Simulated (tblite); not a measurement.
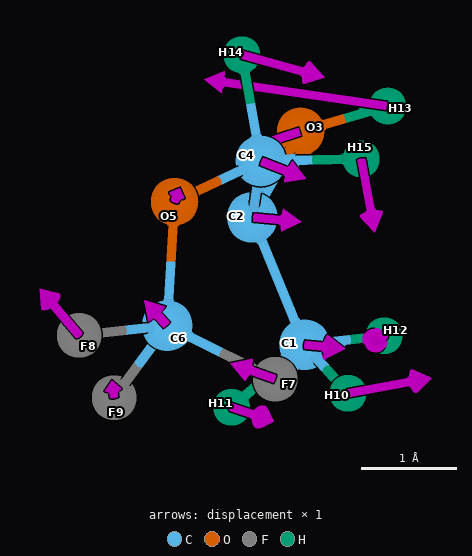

A relaxation of C$_{4}$H$_{6}$F$_{3}$O$_{2}$ (multiplicity 2). The starting structure is drawn; purple arrows show the displacements, at their true length. The two geometries are superimposed by the best rigid fit.

A ball-and-stick model, seen from a free direction.

These are results of GFN2-xTB geometry optimisation, gas phase (tblite 0.8.0), not measurements. 

Q: Describe the change and its energy.

A: After 122 geometry steps the energy has fallen by 33.0 kcal/mol. The atom that moves furthest after the best rigid fit is H13 (1.99 Å). Largest moves by element: H 1.99 Å, F 0.79 Å, O 0.65 Å, C 0.56 Å. Near-neighbour distances that change, for instance: C4–O5 1.348 → 1.532 Å, C6–F8 1.436 → 1.333 Å, C1–H12 1.152 → 1.087 Å, O5–C6 1.357 → 1.304 Å. Among the angles between lasting bonds that change: O3–C2–C4 109.0° → 119.6°, C2–C4–H14 103.7° → 113.6°, H14–C4–H15 101.3° → 110.9°. Among other motions, groups turn about C4–O5 by about 20°. The run took 1.1 s on 1 thread of Intel(R) Xeon(R) Platinum 8259CL CPU @ 2.50GHz, with other jobs on the host.
